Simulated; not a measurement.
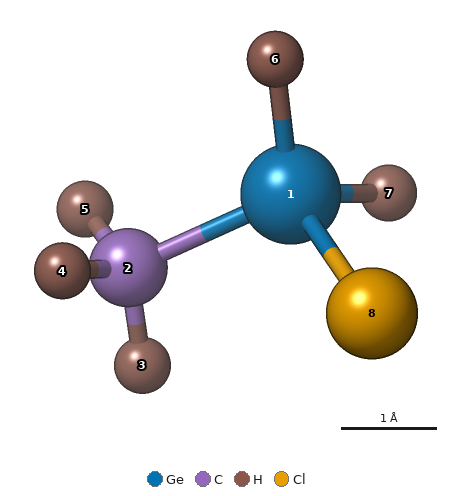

*The input geometry (ball-and-stick view, seen at a tilt; atoms are numbered from 1 in the order of the input). Sticks mark near contacts.*

**CH5ClGe: nudged elastic band**

The run: nudged elastic band of CH5ClGe. Method and program: RKS PBE/def2-SVP.

One setting was made poor on purpose. It belongs to a series of runs on one base structure; here: band between the two ends. Figures and captions count atoms from 1; the log counts them from 0 in places.

### The input
```yaml
crystal:
  periodic: [false, false, false]
  atoms:
    - { symbol: Ge, position_ang: [0.424695, 0.056502, 0.043683] }
    - { symbol: C, position_ang: [0.924943, -0.029347, 1.932387] }
    - { symbol: H, position_ang: [0.020292, -0.13891, 2.560228] }
    - { symbol: H, position_ang: [1.592208, -0.894211, 2.109616] }
    - { symbol: H, position_ang: [1.454516, 0.900432, 2.221486] }
    - { symbol: H, position_ang: [1.663321, 0.140691, -0.886549] }
    - { symbol: H, position_ang: [-0.563064, 1.216573, -0.248197] }
    - { symbol: Cl, position_ang: [-0.620011, -1.79843, -0.474555] }
basis:
  gaussian: { orbitals: def2-SVP }
hamiltonian:
  xc: pbe
neb:
  order_check: false
  images: 5
  f_tol: 0.5
  max_iterations: 60
  final_atoms:
    - { symbol: Ge, position_ang: [0.09891718, -0.06198569, -1.09602306] }
    - { symbol: C, position_ang: [1.36227683, 0.00437937, 1.84997004] }
    - { symbol: H, position_ang: [0.36869526, -0.47934041, 1.89414124] }
    - { symbol: H, position_ang: [2.10604254, -0.62649452, 2.37180442] }
    - { symbol: H, position_ang: [1.31494605, 1.01020319, 2.30700504] }
    - { symbol: H, position_ang: [1.70438997, 0.10647041, 0.79304491] }
    - { symbol: H, position_ang: [-0.71802527, 1.14208552, -0.37685388] }
    - { symbol: Cl, position_ang: [-1.34034256, -1.64201787, -0.48498971] }
  initial_path:
    images:
      - { positions_ang: [[0.424695, 0.056502, 0.043683], [0.924943, -0.029347, 1.932387], [0.020292, -0.13891, 2.560228], [1.592208, -0.894211, 2.109616], [1.454516, 0.900432, 2.221486], [1.663321, 0.140691, -0.886549], [-0.563064, 1.216573, -0.248197], [-0.620011, -1.79843, -0.474555]] }
      - { positions_ang: [[0.2857989, 0.03974009, 0.0275006], [1.02693844, -0.02158497, 1.88009606], [0.08925306, -0.19713453, 2.41883367], [1.72579271, -0.83661831, 2.1228334], [1.45739465, 0.93753606, 2.19854968], [1.68397344, 0.09344147, -0.48026804], [-0.61315539, 1.23632194, -0.33927779], [-0.75909582, -1.79840174, -0.57016858]] }
      - { positions_ang: [[0.14690281, 0.02297818, 0.01131819], [1.12893388, -0.01382294, 1.82780511], [0.15821413, -0.25535906, 2.27743934], [1.85937742, -0.77902562, 2.13605081], [1.4602733, 0.97464011, 2.17561337], [1.70462588, 0.04619194, -0.07398708], [-0.66324678, 1.25607087, -0.43035859], [-0.89818064, -1.79837349, -0.66578216]] }
      - { positions_ang: [[0.00800671, 0.00621627, -0.00486421], [1.23092933, -0.0060609, 1.77551417], [0.22717519, -0.31358358, 2.13604501], [1.99296213, -0.72143294, 2.14926821], [1.46315195, 1.01174417, 2.15267705], [1.72527832, -0.00105759, 0.33229388], [-0.71333816, 1.27581981, -0.52143938], [-1.03726546, -1.79834523, -0.76139574]] }
      - { positions_ang: [[0.0383102, -0.01651771, -0.36858382], [1.27471183, -0.00258081, 1.80033279], [0.27434855, -0.36883586, 2.05541042], [2.0306556, -0.6897868, 2.22344695], [1.41374998, 1.01123051, 2.20411971], [1.71831554, 0.03478508, 0.48587756], [-0.71490053, 1.23124171, -0.47324422], [-1.13829116, -1.74623611, -0.66926039]] }
      - { positions_ang: [[0.06861369, -0.0392517, -0.73230344], [1.31849433, 0.00089928, 1.82515142], [0.32152191, -0.42408814, 1.97477583], [2.06834907, -0.65814066, 2.29762568], [1.36434802, 1.01071685, 2.25556237], [1.71135276, 0.07062774, 0.63946124], [-0.7164629, 1.18666361, -0.42504905], [-1.23931686, -1.69412699, -0.57712505]] }
      - { positions_ang: [[0.09891718, -0.06198569, -1.09602306], [1.36227683, 0.00437937, 1.84997004], [0.36869526, -0.47934041, 1.89414124], [2.10604254, -0.62649452, 2.37180442], [1.31494605, 1.01020319, 2.30700504], [1.70438997, 0.10647041, 0.79304491], [-0.71802527, 1.14208552, -0.37685388], [-1.34034256, -1.64201787, -0.48498971]] }
```

Run on 2 threads of Intel Xeon (Granite Rapids), 32 GiB of memory available, shared host.

Launched with:
```bash
dft run input.yaml --threads 2 --pin off --max-ram 3072MiB --backend cpu --events-out ev --progress --plain --runs-dir out
```

### Output
```
Engine: dft, x86_64-unknown-linux-gnu
Functional definition: PBE
  parameter kappa = 0.804
  parameter beta = 0.06672455060314922
  exchange = pbe_x(kappa = kappa, mu = beta*pi^2/3)
  correlation = pbe_c(beta = beta)
994 factors; their error is unknown
mean field evaluation 1: about -70126.5730 eV, gradient 5.5e1 eV
mean field evaluation 2: about -70116.0633 eV, gradient 7.8e1 eV
mean field evaluation 4: about -70133.3315 eV, gradient 3.2e0 eV
mean field evaluation 8: about -70133.3544 eV, gradient 3.8e-2 eV
mean field evaluation 16: about -70133.2988 eV, gradient 1.8e-5 eV
mean field -70133.29881091 eV, -2577.3511932435 hartree, gradient 1.8e-5 eV, S^2 0.000000; 0 other end points of the search recorded, 0 dependent functions left out
the calculation of the forces begins
reference -70133.29884396 eV, -2577.3511944583 hartree; 30, 30 occupied and 59, 59 virtual orbitals, 994 factors
994 factors; their error is unknown
mean field evaluation 32: about -70132.4731 eV, gradient 6.6e-4 eV
mean field -70132.47312034 eV, -2577.3208496749 hartree, gradient 5.5e-5 eV, S^2 0.000000; 0 other end points of the search recorded, 0 dependent functions left out
[... from here on the field's lines of each further geometry are left out, up to the last ...]
NEB iter   1: max|band force component| = 3.896e0 eV/Å  barrier→ = 4.6044 eV  barrier← = 3.7787 eV  Δτ_max = 0.1917 Å  (196 SCF iters)
NEB iter   2: max|band force component| = 2.005e0 eV/Å  barrier→ = 3.1529 eV  barrier← = 2.3272 eV  Δτ_max = 0.2000 Å  (153 SCF iters)
NEB iter   3: max|band force component| = 1.354e0 eV/Å  barrier→ = 2.1408 eV  barrier← = 1.3151 eV  Δτ_max = 0.0984 Å  (141 SCF iters)
NEB iter   4: max|band force component| = 5.381e-1 eV/Å  barrier→ = 2.3745 eV  barrier← = 1.5488 eV  Δτ_max = 0.1262 Å  (136 SCF iters)
NEB iter   5: max|band force component| = 1.140e0 eV/Å  barrier→ = 2.4424 eV  barrier← = 1.6167 eV  CI = image 3  Δτ_max = 0.1161 Å  (138 SCF iters)
the calculation of the forces begins
reference -70132.44174455 eV, -2577.3196966357 hartree; 30, 30 occupied and 59, 59 virtual orbitals, 994 factors
994 factors; their error is unknown
mean field -70130.82434103 eV, -2577.2602581527 hartree, gradient 1.4e-5 eV, S^2 0.000000; 1 other end points of the search recorded, 0 dependent functions left out
the calculation of the forces begins
reference -70130.82437194 eV, -2577.2602592888 hartree; 30, 30 occupied and 59, 59 virtual orbitals, 994 factors
NEB iter   6: max|band force component| = 2.749e-1 eV/Å  barrier→ = 2.4745 eV  barrier← = 1.6488 eV  CI = image 3  Δτ_max = 0.0000 Å  (272 SCF iters)
```

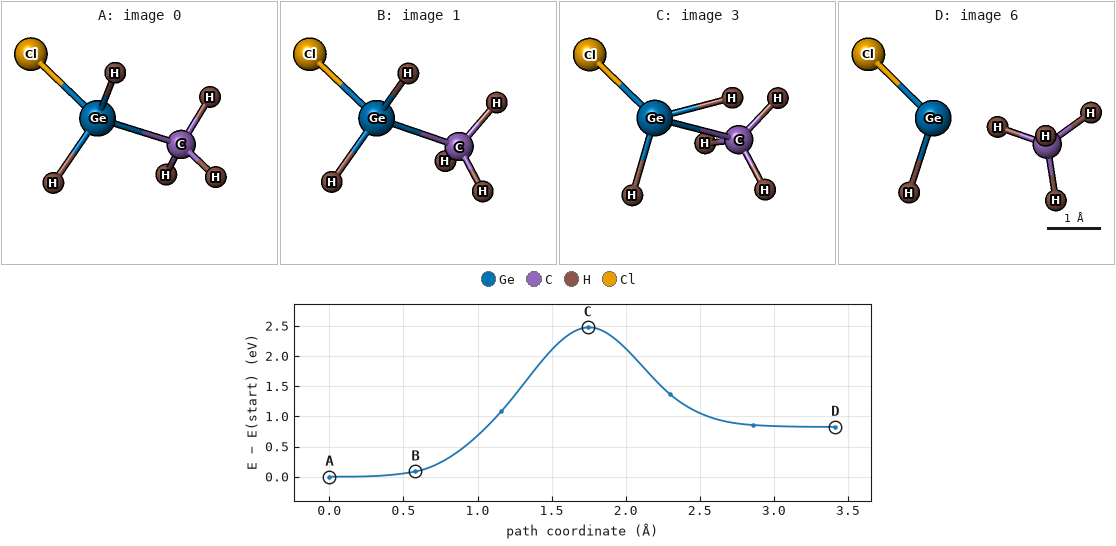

*Images of the last band (counted from 0; ball-and-stick, seen at a tilt) above the energy along the path; the line is a cubic interpolation that uses the forces.*

The highest image is number 3, 2.474 eV above the start and 1.649 eV above the end (the climbing image); the end lies 0.826 eV above the start. The path is 3.41 Å long. The band converged in 6 iterations.

```
Total energy: -70130.82437194 eV, -2577.2602592888 hartree
Atom 0 at     0.351795     0.070005    -0.445210 Å, force    -0.192530     0.093470    -0.069704 eV/Å
Atom 1 at     1.018362     0.002743     1.716278 Å, force    -0.100891     0.017303     0.303631 eV/Å
Atom 2 at     0.088985    -0.393245     2.171136 Å, force     0.012298     0.049576    -0.023145 eV/Å
Atom 3 at     1.849237    -0.682883     1.956666 Å, force     0.078529    -0.094600    -0.015240 eV/Å
Atom 4 at     1.256920     1.023627     2.064257 Å, force    -0.044215     0.054999    -0.002842 eV/Å
Atom 5 at     1.751574    -0.097289     0.160962 Å, force     0.275281    -0.028868    -0.132709 eV/Å
Atom 6 at    -0.540703     1.269748    -0.042137 Å, force     0.026036     0.012653    -0.025586 eV/Å
Atom 7 at    -0.879270    -1.739406    -0.323853 Å, force    -0.054508    -0.104533    -0.034406 eV/Å
Dipole moment:     0.257320     0.307033     0.183978 e Å
this run last wrote the band of iteration 6 to [file]
```

### The last band as extended XYZ (Å, eV, eV/Å)
```
8
Properties=species:S:1:pos:R:3:forces:R:3 image=0 energy=-70133.29881
Ge    0.4247    0.0565    0.0437   -0.0060   0.0015  -0.0261
C     0.9249   -0.0293    1.9324    0.0005  -0.0118   0.0204
H     0.0203   -0.1389    2.5602   -0.0041   0.0001   0.0018
H     1.5922   -0.8942    2.1096    0.0023  -0.0026  -0.0004
H     1.4545    0.9004    2.2215    0.0027   0.0060  -0.0017
H     1.6633    0.1407   -0.8865    0.0015   0.0027  -0.0011
H    -0.5631    1.2166   -0.2482    0.0005   0.0027  -0.0006
Cl   -0.6200   -1.7984   -0.4746    0.0026   0.0013   0.0077
8
Properties=species:S:1:pos:R:3:forces:R:3 image=1 energy=-70133.21259
Ge    0.4033    0.0407    0.0343    0.0578  -0.0067   0.0885
C     0.9182   -0.0262    1.8999   -0.0140   0.0028   0.1969
H     0.0804   -0.3749    2.5255   -0.0187   0.0218   0.2037
H     1.7831   -0.7087    2.0002   -0.0498  -0.0395   0.0929
H     1.2307    0.9942    2.1993   -0.0230  -0.0160   0.1254
H     1.7716   -0.0249   -0.6815   -0.1126   0.0420  -0.4962
H    -0.4838    1.2739   -0.2750    0.0782  -0.0188  -0.1472
Cl   -0.8067   -1.7208   -0.4445    0.0821   0.0145  -0.0641
8
Properties=species:S:1:pos:R:3:forces:R:3 image=2 energy=-70132.21608
Ge    0.3697    0.0486   -0.1002    0.1386  -0.1658   1.5786
C     0.9382   -0.0137    1.7790   -0.4148  -0.0216   0.5053
H     0.0707   -0.3903    2.3276   -0.1343   0.0295   0.8533
H     1.8146   -0.6790    1.9289   -0.2347  -0.0375  -0.1003
H     1.2335    1.0114    2.0872   -0.1797  -0.0419   0.1485
H     1.8714   -0.0750   -0.2256    0.5684   0.0681  -2.0443
H    -0.5392    1.2867   -0.1526    0.0853   0.0936  -0.6331
Cl   -0.8620   -1.7354   -0.3861    0.1713   0.0757  -0.3079
8
Properties=species:S:1:pos:R:3:forces:R:3 image=3 energy=-70130.82434
Ge    0.3518    0.0700   -0.4452   -0.1925   0.0935  -0.0697
C     1.0184    0.0027    1.7163   -0.1009   0.0173   0.3036
H     0.0890   -0.3932    2.1711    0.0123   0.0496  -0.0231
H     1.8492   -0.6829    1.9567    0.0785  -0.0946  -0.0152
H     1.2569    1.0236    2.0643   -0.0442   0.0550  -0.0028
H     1.7516   -0.0973    0.1610    0.2753  -0.0289  -0.1327
H    -0.5407    1.2697   -0.0421    0.0260   0.0127  -0.0256
Cl   -0.8793   -1.7394   -0.3239   -0.0545  -0.1045  -0.0344
8
Properties=species:S:1:pos:R:3:forces:R:3 image=4 energy=-70131.93312
Ge    0.2996    0.0799   -0.7061   -0.0851   0.1080  -1.3398
C     1.1436   -0.0046    1.6711    0.7298   0.0409  -0.1233
H     0.1414   -0.3744    1.9882    0.2763   0.0365  -0.6942
H     1.9014   -0.6953    2.0618    0.2635  -0.1695   0.4786
H     1.3009    1.0249    2.0387    0.1163  -0.0105  -0.0390
H     1.5926   -0.0789    0.5363   -0.8072   0.1174   1.4106
H    -0.5594    1.2390   -0.0229   -0.2414  -0.0652   0.2151
Cl   -0.9232   -1.7373   -0.3092   -0.2522  -0.0577   0.0920
8
Properties=species:S:1:pos:R:3:forces:R:3 image=5 energy=-70132.44171
Ge    0.1854    0.0524   -0.9798   -0.0935   0.0277  -0.0857
C     1.2783   -0.0056    1.7771    0.0326   0.0225   0.0225
H     0.2408   -0.3574    1.9152    0.0459  -0.0018  -0.0173
H     1.9845   -0.6936    2.2747    0.0312  -0.0173   0.0662
H     1.3937    1.0278    2.1483    0.0120   0.0035   0.0354
H     1.5739   -0.0250    0.6924    0.0196   0.0128   0.0663
H    -0.6851    1.1510   -0.1560   -0.0003  -0.0674  -0.0527
Cl   -1.0746   -1.6963   -0.4138   -0.0475   0.0200  -0.0348
8
Properties=species:S:1:pos:R:3:forces:R:3 image=6 energy=-70132.47312
Ge    0.0989   -0.0620   -1.0960   -0.0055   0.0087   0.0036
C     1.3623    0.0044    1.8500   -0.0032   0.0111  -0.0023
H     0.3687   -0.4793    1.8941    0.0173   0.0091  -0.0022
H     2.1060   -0.6265    2.3718   -0.0061   0.0081   0.0064
H     1.3149    1.0102    2.3070   -0.0005  -0.0272  -0.0053
H     1.7044    0.1065    0.7930   -0.0077  -0.0013   0.0027
H    -0.7180    1.1421   -0.3769    0.0057  -0.0142  -0.0036
Cl   -1.3403   -1.6420   -0.4850   -0.0001   0.0056   0.0007
```

### Key numbers

```tsv
quantity	value
outcome	converged
highest image above the start	2.474 eV
highest image above the end	1.649 eV
wall time	23 s (CPU time 44 s)
peak memory	0.15 GiB
```

### Notes

A deliberately poor setting: loose force. Whether the highest image is a saddle point, and of what order, was not checked.
